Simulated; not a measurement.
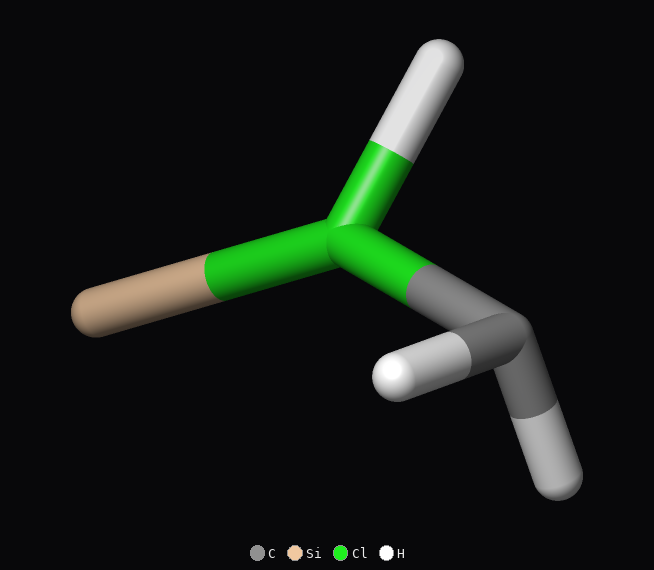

Computed geometry: PBE0-D4/def2-TZVP optimisation. No frequency run is at hand to confirm it as a minimum. Properties computed with RKS PBE0-D4/def2-TZVPP.

Computed properties:

The species is CH3ClSi.
- HOMO energy (Kohn–Sham orbital): −5.13 eV
- LUMO energy (Kohn–Sham orbital): −3.11 eV
- HOMO–LUMO gap: 2.01 eV

Run time: the PBE0-D4/def2-TZVPP run behind this (6 atoms in its input) needed 2.6 s of wall time on 2 threads of Arm Neoverse V1. The host was shared, so the time is rough. The program was a development build.
